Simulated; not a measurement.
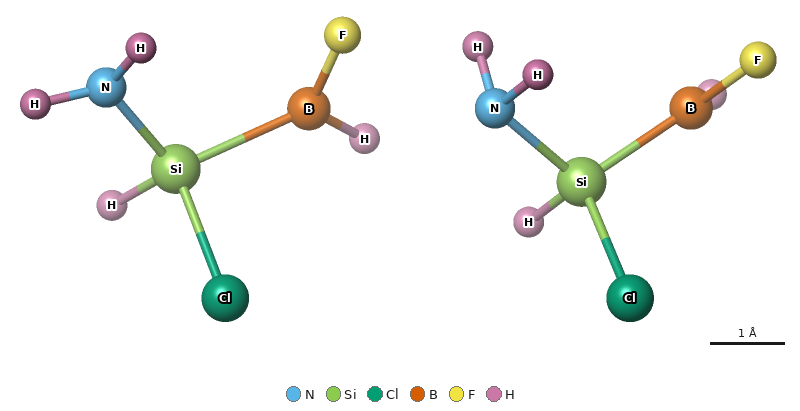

Two geometries of BSiNH₄ClF (coarse preliminary run), drawn at one scale. One is the start of a relaxation, the other its converged end. The picture is a ball-and-stick view, seen from a free direction.

Method: RKS PBE-D4/def2-SVP. (force threshold 0.03 eV/Å; at most 200 steps)

Question: Which geometry has the lower energy?

Answer: The left one is the relaxed one. The start comes from a force field. The largest move after the best rigid fit is that of an H atom, 1.25 Å. By element the largest moves are H 1.25 Å, F 0.46 Å, N 0.33 Å, Cl 0.33 Å, B 0.25 Å, Si 0.23 Å. Among the contacts that change: B–Si 1.864 → 2.030 Å, B–F 1.470 → 1.336 Å, H–N 1.116 → 1.024 Å, N–Si 1.782 → 1.731 Å. Among the angles between lasting bonds that change: Si–N–H 107.9° → 121.1°, Si–N–H 105.3° → 118.3°, Cl–Si–B 108.3° → 98.9°. Among other motions, groups turn about B–Si by about 40°. After 16 accepted moves (18 points after the start) the energy has fallen by 22.0 kcal/mol. Largest force component: 4.6 eV/Å at the start, 0.022 eV/Å at the end. The line search rejected the trial steps at points 3, 12 of the run, counted from 0. The run took 19 s on 4 threads of Arm Neoverse V2, with other jobs on the host.
